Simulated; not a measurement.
# Cd/SiC/Cd: the effect of an inserted layer

What does a monolayer at the interface do to tunnelling in Cd/SiC/Cd? Both electrodes are Cd hcp(0001); the barrier is SiC wurtzite(0001) (whole bilayers). In the first transport cell, after relaxation, the nearest pair of electrode and barrier is Cd–C at 2.26 Å, along the normal, at the lower face and Cd–Si at 3.14 Å, at a slant, at the upper one. Added layers are forced onto the same net, whatever their own spacing. All share a net of side 3.03 Å, which strains the lower electrode by +0.0 % and the barrier by -1.9 %, against typed lattice constants near PBE's. The first steps treat the bulk electrodes alone.

Calculated with an electronic-structure code; PBE DFT, plane waves, PAW files, in the first sound run; inputs show where later runs differ.

**1. Set-up**

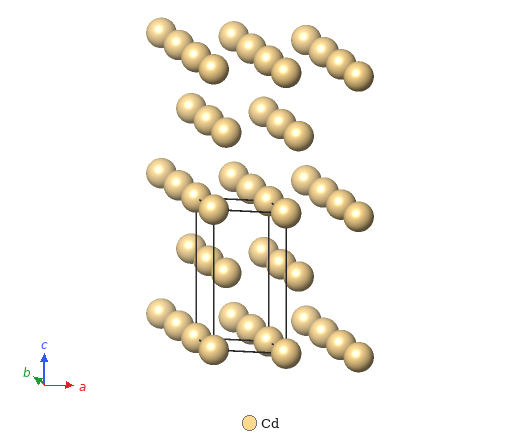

Start, viewed slightly off an axis; cadmium orange. 2×3×2 cells are drawn. Some periodic images of atoms are drawn too.

**2. The strained electrode**

The electrode is held to the junction's net and relaxed along the normal; its spacing is used for the ideal lead layers.

input.yaml reads:

```yaml
crystal:
  lattice:
    - [3.03, 0.0, 0.0]
    - [-1.515, 2.6240569735, 0.0]
    - [0.0, 0.0, 5.7]
  atoms:
    - { symbol: Cd, position: [0.0, 0.0, 0.0] }
    - { symbol: Cd, position: [0.3333333333, 0.6666666667, 0.5] }
kpoints:
  mp_grid: { grid: [12, 12, 6] }
scf:
  occupations: { method: fermi_dirac, width: 0.1 }
  max_iter: 150
hamiltonian:
  xc: pbe
relax:
  f_tol: 0.01
  max_steps: 40
  cell: { fix: [a, b, angles] }
```

Run with:

```sh
$ dft run input.yaml --threads 4 --pin off --max-ram 10240MiB --backend cpu --events-out ev --progress --plain --runs-dir out
```

Numbers of over 12 decimals in the logs are rounded to 6 here.

The program printed:

```text
Engine: dft, x86_64-unknown-linux-gnu
Pseudopotentials: kind: paw
Pseudopotential: Cd, paw, valence charge 20, recommended cutoff 420 eV (normal), Cd.paw
Functional definition: PBE
  parameter kappa = 0.804
  parameter beta = 0.066725
  exchange = pbe_x(kappa = kappa, mu = beta*pi^2/3)
  correlation = pbe_c(beta = beta)
Crystal: 2 atoms, lattice volume = 45.320 Å³
Basis set: ecut = 420 eV, 871 PW (Γ), exchange–correlation on 48×48×80 points (8 copies of the dense FFT grid, shifted against one another)
Bands: 24, of which v1, the nominal top of the filled ones, is band 20 counted from 1 (19 counted from 0)
Symmetry: 24 space group operations
Space group: P63/mmc (ITA 194), of the structure as read, at distance tolerance 3.6e-5 Å
k-points: 76 of 864
Non-local potential: Cd, projectors of the file, l = 0: 3, l = 1: 2, l = 2: 2, l = 3: 1
PAW form: soft (Blöchl's): semilocal exchange-correlation on the pseudo side does not see the compensation charge
PAW one-centre angular grid: Cd, 590 points (default); XC on 64 Gauss nodes
Initial density: superposition of atomic densities (neutral atoms: chi_scale 0, normalization atom), corrected by the library's trained network
Initial wavefunctions: pseudopotential atomic-orbital guess
Functional: x = pbe(κ = 0.804, μ = 0.219515), c = pbe(β = 0.066725)
SCF iter   1: F=—  HF=-16508.912559 eV  |F-HF|=—  |Δ(HF+E_count)|=         —  Δρ=7.33e-4  dr2=2.25e-4  ethr=1.77e-3  ⟨swp⟩=5.5  Hψ=6955  notcnv=0
preconditioner: auto → Kerker (q_TF=auto, 2.672 Å⁻¹)  [metal: Δε(μ)=0.084 eV  Ē_g=12.992 eV  σ=0.100 eV  W_gap=0.21  n_scr=22 (ndim 8)  ℏωp=27.0 eV  f_vac=0.000  D(μ)=0.64/eV (n_scr^D=2)]
SCF iter   2: F=—  HF=-16508.913097 eV  |F-HF|=—  |Δ(HF+E_count)|=   5.39e-4  Δρ=4.78e-4  dr2=1.06e-4  ethr=5.63e-7  ⟨swp⟩=2.9  Hψ=4076  notcnv=0
SCF iter   3: F=—  HF=-16508.913126 eV  |F-HF|=—  |Δ(HF+E_count)|=   2.89e-5  Δρ=7.90e-5  dr2=3.39e-6  ethr=2.65e-7  ⟨swp⟩=2.8  Hψ=2753  notcnv=0
SCF iter   4: F=—  HF=-16508.913130 eV  |F-HF|=—  |Δ(HF+E_count)|=   3.62e-6  Δρ=5.57e-5  dr2=7.48e-7  ethr=8.46e-9  ⟨swp⟩=2.0  Hψ=2838  notcnv=0
iter 5 did not close the SCF: its close was put off for the readings that it lacked (scf_convergence_deferred on its scf_iter line)
SCF iter   5: F=-16508.913130 eV  HF=-16508.913130 eV  |F-HF|=5.48e-8  |Δ(HF+E_count)|=   1.24e-7  Δρ=1.57e-5  dr2=5.27e-8  ethr=1.87e-9  ⟨swp⟩=2.1  Hψ=2858  notcnv=0
SCF iter   6: F=-16508.913130 eV  HF=-16508.913130 eV  |F-HF|=1.00e-9  |Δ(HF+E_count)|=   6.99e-8  Δρ=2.89e-6  dr2=2.79e-9  ethr=1.32e-10  ⟨swp⟩=2.0  Hψ=5701  notcnv=0
SCF 1 converged in 6 iterations: F = -16508.913130 eV  dr2 = 2.79e-9
  greatest PAW one-centre occupation: 1.000 electrons in one spin orbital (limit 2), on the Cd atom at site 1 (counted from 0), in its partial waves of l = 0
relax step   1: F+E_penalty+E_count = -16508.91312985 eV  Δ(F+E_penalty+E_count) = +0.000e0 eV  max|allowed force component| = 7.401e-17 eV/Å  Δτ_max = 0.0000 Å  P = +0.426 GPa  Ω = 45.320 Å³  fix = [a, b, alpha, beta, gamma]  reactions: a -0.209, b -0.209 GPa  (6 SCF iters, dr2 threshold 1.00e-7 eV, accepted)
Crystal: 2 atoms, lattice volume = 46.137 Å³
Basis set: ecut = 420 eV, 883 PW (Γ), exchange–correlation on 48×48×80 points (8 copies of the dense FFT grid, shifted against one another)
Initial density: handed on by an earlier stage of this run
Initial wavefunctions: those handed on with the density
iter 1 solved again at ethr=5.31e-7 eV; its pass at ethr=3.10e-3 eV (dr2=2.12e-4 eV) is discarded
SCF iter   1: F=—  HF=-16508.919045 eV  |F-HF|=—  |Δ(HF+E_count)|=         —  Δρ=6.23e-4  dr2=2.33e-4  ethr=5.31e-7  ⟨swp⟩=2.0  Hψ=10056  notcnv=0
preconditioner: auto → Kerker (q_TF=auto, 2.664 Å⁻¹)  [metal: Δε(μ)=0.079 eV  Ē_g=12.922 eV  σ=0.100 eV  W_gap=0.19  n_scr=22 (ndim 8)  ℏωp=26.8 eV  f_vac=0.000  D(μ)=0.57/eV (n_scr^D=2)]
SCF iter   2: F=—  HF=-16508.919006 eV  |F-HF|=—  |Δ(HF+E_count)|=   3.94e-5  Δρ=3.27e-4  dr2=7.92e-5  ethr=5.31e-7  ⟨swp⟩=2.2  Hψ=2598  notcnv=0
SCF iter   3: F=—  HF=-16508.918995 eV  |F-HF|=—  |Δ(HF+E_count)|=   1.06e-5  Δρ=1.29e-4  dr2=1.27e-5  ethr=1.98e-7  ⟨swp⟩=1.8  Hψ=2539  notcnv=0
SCF iter   4: F=—  HF=-16508.918994 eV  |F-HF|=—  |Δ(HF+E_count)|=   1.28e-6  Δρ=3.14e-5  dr2=4.55e-7  ethr=3.18e-8  ⟨swp⟩=2.0  Hψ=2713  notcnv=0
SCF iter   5: F=-16508.918994 eV  HF=-16508.918994 eV  |F-HF|=2.36e-10  |Δ(HF+E_count)|=   5.31e-8  Δρ=7.75e-6  dr2=1.99e-8  ethr=5.00e-10  ⟨swp⟩=4.0  Hψ=5906  notcnv=0
SCF 2 converged in 5 iterations: F = -16508.918994 eV  dr2 = 1.99e-8
relax step   2: F+E_penalty+E_count = -16508.91899402 eV  Δ(F+E_penalty+E_count) = -5.864e-3 eV  max|allowed force component| = 2.776e-17 eV/Å  Δτ_max = 0.0000 Å  P = -0.242 GPa  Ω = 46.137 Å³  energy of the carried Pulay correction = -3.089e-4 eV  fix = [a, b, alpha, beta, gamma]  reactions: a -0.733, b -0.733 GPa  (5 SCF iters, dr2 threshold 2.00e-7 eV, accepted)
Crystal: 2 atoms, lattice volume = 46.771 Å³
Basis set: ecut = 420 eV, 919 PW (Γ), exchange–correlation on 48×48×80 points (8 copies of the dense FFT grid, shifted against one another)
iter 1 solved again at ethr=3.30e-7 eV; its pass at ethr=3.10e-3 eV (dr2=1.32e-4 eV) is discarded
SCF iter   1: F=—  HF=-16508.920344 eV  |F-HF|=—  |Δ(HF+E_count)|=         —  Δρ=4.50e-4  dr2=1.25e-4  ethr=3.30e-7  ⟨swp⟩=2.6  Hψ=9800  notcnv=0
preconditioner: auto → Kerker (q_TF=auto, 2.658 Å⁻¹)  [metal: Δε(μ)=0.058 eV  Ē_g=12.863 eV  σ=0.100 eV  W_gap=0.14  n_scr=22 (ndim 8)  ℏωp=26.6 eV  f_vac=0.000  D(μ)=0.52/eV (n_scr^D=2)]
SCF iter   2: F=—  HF=-16508.920314 eV  |F-HF|=—  |Δ(HF+E_count)|=   3.01e-5  Δρ=2.37e-4  dr2=4.36e-5  ethr=3.13e-7  ⟨swp⟩=2.0  Hψ=2602  notcnv=0
SCF iter   3: F=—  HF=-16508.920307 eV  |F-HF|=—  |Δ(HF+E_count)|=   7.12e-6  Δρ=9.35e-5  dr2=6.99e-6  ethr=1.09e-7  ⟨swp⟩=1.8  Hψ=2494  notcnv=0
SCF iter   4: F=—  HF=-16508.920306 eV  |F-HF|=—  |Δ(HF+E_count)|=   7.38e-7  Δρ=2.19e-5  dr2=2.28e-7  ethr=1.75e-8  ⟨swp⟩=2.0  Hψ=2712  notcnv=0
SCF iter   5: F=-16508.920306 eV  HF=-16508.920306 eV  |F-HF|=4.66e-10  |Δ(HF+E_count)|=   1.99e-8  Δρ=5.55e-6  dr2=1.05e-8  ethr=5.00e-10  ⟨swp⟩=3.9  Hψ=5629  notcnv=0
SCF 3 converged in 5 iterations: F = -16508.920306 eV  dr2 = 1.05e-8
relax step   3: F+E_penalty+E_count = -16508.92030590 eV  Δ(F+E_penalty+E_count) = -1.312e-3 eV  max|allowed force component| = 7.401e-17 eV/Å  Δτ_max = 0.0000 Å  P = -0.694 GPa  Ω = 46.771 Å³  energy of the carried Pulay correction = -5.428e-4 eV  fix = [a, b, alpha, beta, gamma]  reactions: a -1.062, b -1.062 GPa  (5 SCF iters, dr2 threshold 2.00e-7 eV, accepted)
Initial wavefunctions: pseudopotential atomic-orbital guess (no wavefunctions were taken with the density)
iter 1 solved again at ethr=4.37e-9 eV; its pass at ethr=3.10e-3 eV (dr2=1.75e-6 eV) is discarded
SCF iter   1: F=—  HF=-16508.920816 eV  |F-HF|=—  |Δ(HF+E_count)|=         —  Δρ=9.25e-5  dr2=6.81e-7  ethr=4.37e-9  ⟨swp⟩=3.5  Hψ=11959  notcnv=0
preconditioner: auto → Kerker (q_TF=auto, 2.658 Å⁻¹)  [metal: Δε(μ)=0.056 eV  Ē_g=12.856 eV  σ=0.100 eV  W_gap=0.14  n_scr=22 (ndim 8)  ℏωp=26.6 eV  f_vac=0.000  D(μ)=0.52/eV (n_scr^D=2)]
SCF iter   2: F=—  HF=-16508.920809 eV  |F-HF|=—  |Δ(HF+E_count)|=   7.14e-6  Δρ=4.61e-5  dr2=1.84e-7  ethr=1.70e-9  ⟨swp⟩=3.0  Hψ=4053  notcnv=0
SCF iter   3: F=—  HF=-16508.920809 eV  |F-HF|=—  |Δ(HF+E_count)|=   1.90e-7  Δρ=1.06e-5  dr2=1.32e-8  ethr=4.60e-10  ⟨swp⟩=2.8  Hψ=3159  notcnv=0
SCF iter   4: F=—  HF=-16508.920809 eV  |F-HF|=—  |Δ(HF+E_count)|=   8.07e-9  Δρ=1.08e-6  dr2=5.06e-10  ethr=3.29e-11  ⟨swp⟩=2.0  Hψ=2687  notcnv=0
SCF iter   5: F=—  HF=-16508.920809 eV  |F-HF|=—  |Δ(HF+E_count)|=  1.24e-10  Δρ=2.72e-7  dr2=5.70e-11  ethr=1.27e-12  ⟨swp⟩=2.6  Hψ=3219  notcnv=0
SCF iter   6: F=-16508.920809 eV  HF=-16508.920809 eV  |F-HF|=3.64e-12  |Δ(HF+E_count)|=  1.09e-11  Δρ=5.87e-8  dr2=1.64e-12  ethr=1.00e-12  ⟨swp⟩=5.0  Hψ=6622  notcnv=0
SCF 4 converged in 6 iterations: F = -16508.920809 eV  dr2 = 1.64e-12
relax step   4: F+E_penalty+E_count = -16508.92080904 eV  Δ(F+E_penalty+E_count) = -5.031e-4 eV  max|allowed force component| = 8.789e-17 eV/Å  Δτ_max = 0.0000 Å  P = -0.700 GPa  Ω = 46.771 Å³  fix = [a, b, alpha, beta, gamma]  reactions: a -1.066, b -1.066 GPa  stress off target by 3.04e-2 GPa on what of the cell is left free  SCF on the basis re-selected at this cell (its energy is not comparable with the rows above)  (6 SCF iters)
basis re-selected at this cell: Δ(F+E_penalty+E_count) = -5.031e-4 eV, ΔP = -0.006 GPa vs the last step (what re-selecting the basis moved, of the pressure what is left beyond the Pulay correction that the steps carried, after the strain that the cell walked since its last selection, with what the two solves' SCF thresholds leave and, on support functions, any second-order correction that the steps lacked; it is no m [...]
SCF converged after 6 iterations
Free energy (F): -16508.920809 eV
Harris-Foulkes:  -16508.920809 eV  (|F-HF|=3.64e-12)
Internal energy: -16508.903364 eV  (E = F + TS)
E sigma→0 (E₀):  -16508.912086 eV
Entropy (-TS):   -0.017446 eV (-8.723 meV/atom)
Fermi energy:    13.286456 eV
--- Per-component energies (eV) ---
  E_band       = -841.371437
  E_kinetic    = 1008.851299
  E_local      = -6157.772169  (includes V_loc(G=0)·N_el)
  E_nonlocal   = 64.160056
  E_hartree    = 2881.984071
  E_xc         = -353.812894
  E_vxc        = -443.727872  (∫ρ·V_xc dr)
  E_paw        = -8164.226523  (= ΣΔE_a)
  E_vpaw       = -1076.850863  (= ΣTr[D̂ρ^β])
  E_aug_tail   = 0.000025  (compensation charges beyond the density's cutoff)
  E_ewald      = -5788.087226
  E_smearing   = -0.017446  (= −TS)
  E_closure    = 0.000000  (closes the sum)
  Σ components = -16508.920809   (vs F -16508.920809, Δ=0.00e0)
--- Forces (eV/Å), atoms counted from 1 ---
  atom   1  Cd     0.00000000     0.00000000     0.00000000
  atom   2  Cd     0.00000000    -0.00000000     0.00000000
  max |Σ_I F_I| component: 3.70e-17 eV/Å
--- Stress (GPa, compression-positive) ---
       -1.065628      -0.000000       0.000000
       -0.000000      -1.065628       0.000000
        0.000000       0.000000       0.030363
  P = ⅓ Tr σ = -0.7003 GPa (-7.003 kbar)
--- Relaxed structure (3 steps of the walk, 3 accepted, 1 SCFs on fresh bases) ---
  F+E_penalty+E_count = -16508.92080904 eV   max|allowed force component| = 8.789e-17 eV/Å   (the final SCF, on the basis selected at the relaxed cell)
  cell:  # Å, volume = 46.7708 Å³
    - [3.030000, 0, 0.0]
    - [-1.515000, 2.624057, 0.0]
    - [0.0, 0.0, 5.882461]
  atoms:
    - { symbol: Cd, position: [9.251858539620026e-18, -5.0885221963063406e-17, 0.0] }
    - { symbol: Cd, position: [0.333333, 0.666667, 0.5] }
```

Wall time 12 s (4 threads of Intel Xeon at 2.50GHz (Skylake/Cascade Lake), shared host); peak memory 0.4 GiB; 24 s of CPU time.

Relaxation path:

```csv
step,energy less that of the first step (eV),largest force component (eV/Å),pressure (GPa),volume (Å³)
1,0.0000,0.0000,0.43,45.32
2,-0.0059,0.0000,-0.24,46.14
3,-0.0072,0.0000,-0.69,46.77
4*,-0.0077,0.0000,-0.70,46.77
```

Relaxation steps marked * repeat the geometry before them on a plane-wave basis chosen anew for their cell, so energy and pressure can jump there.

Forces are held to the 24 operations that the run works with; a distortion that breaks them can't arise in this run.

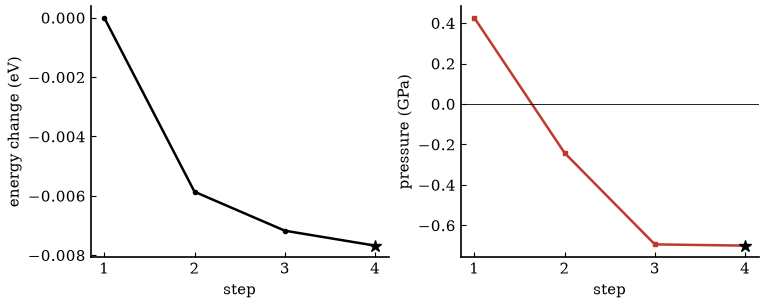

Energy and pressure along the relaxation. Stars mark steps on a basis chosen anew.

```csv
"conventional cell, symmetrised",before,after,change
a (Å),3.030,3.030,+0.0 %
b (Å),3.030,3.030,+0.0 %
c (Å),5.700,5.882,+3.2 %
volume (Å³/atom),22.66,23.39,+3.2 %
```

Final coordinates:

```
Cd
1.0
     3.03000    0.00000    0.00000
    -1.51500    2.62406    0.00000
     0.00000    0.00000    5.88246
Cd
2
Direct
  0.00000 0.00000 0.00000
  0.33333 0.66667 0.50000
```

This step gave:

```
free energy  : -16508.9208 eV
Fermi energy : 13.29 eV
pressure     : -0.7003 GPa
```

(Part 1 of 6 ends here.)

[Logs are printed without paths, hosts, clocks, repeated set-up lines and the standing remarks that a program may print on its own settings, such as how far it seeks lower states.]

[Hosts, paths, dates, database ids (printed as entryN), source tags and the programs' standing remarks are cut or masked in the printed files.]
